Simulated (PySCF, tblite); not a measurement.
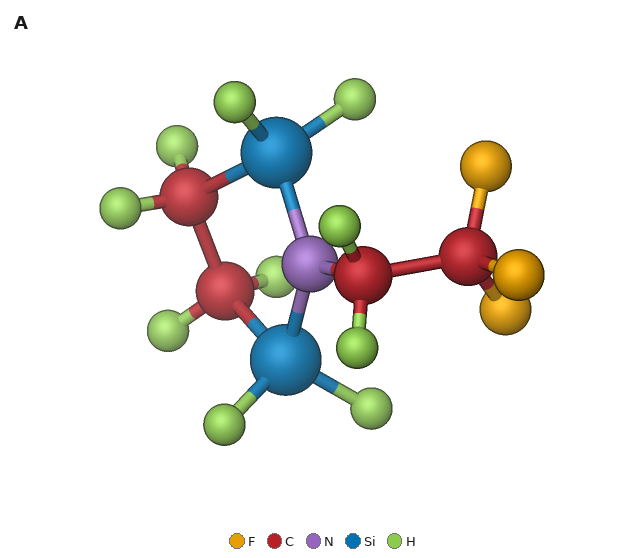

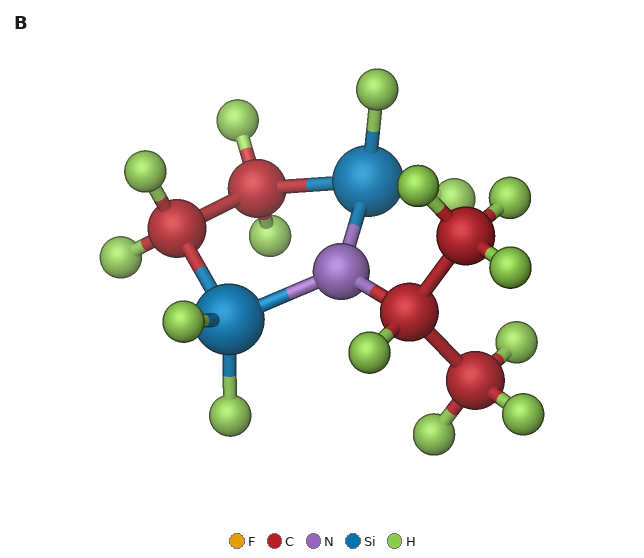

Two related species, optimised with GFN2-xTB; properties computed with PySCF 2.14.0. Both: charge 0, singlet.

Question: Identify both.

Answer: A is C4H10F3NSi2 (FC(F)(F)CN1[SiH2]CC[SiH2]1), B is C5H15NSi2 (CC(C)N1[SiH2]CC[SiH2]1).

Compare them. With PBE0/pcSseg-1: dipole moment (D), HOMO–LUMO gap (eV), HOMO energy (Kohn–Sham orbital) (eV), shielding of N (ppm), Hirshfeld charge of N (e), IAO charge of N (e). With GFN2-xTB: mean N–C length (Å), mean N–Si length (Å).

| quantity | A | B |
| --- | --- | --- |
| dipole moment (D) | 2.49 | 0.09 |
| HOMO–LUMO gap (eV) | 7.57 | 7.31 |
| HOMO energy (Kohn–Sham orbital) (eV) | −7.22 | −6.64 |
| shielding of N (ppm) | 254.1 | 224.9 |
| Hirshfeld charge of N (e) | −0.26 | −0.25 |
| IAO charge of N (e) | −0.77 | −0.77 |
| mean N–C length (Å) | 1.423 | 1.447 |
| mean N–Si length (Å) | 1.744 | 1.736 |

Each is one conformer, and GFN2-xTB frequency runs at these geometries show minima.

The geometry is semi-empirical. Around Si such bond lengths and angles can be off by a tenth of an ångström or more and by several degrees, and values that hang on the shape move with them.

Wall times with 20 to 23 atoms in the input: PBE0/pcSseg-1 NMR shielding in PySCF (2 runs), 44 to 50 s each. They ran on one thread of Arm Neoverse V1. The times give a sense of scale. The hosts were shared with other jobs, which can slow a run.
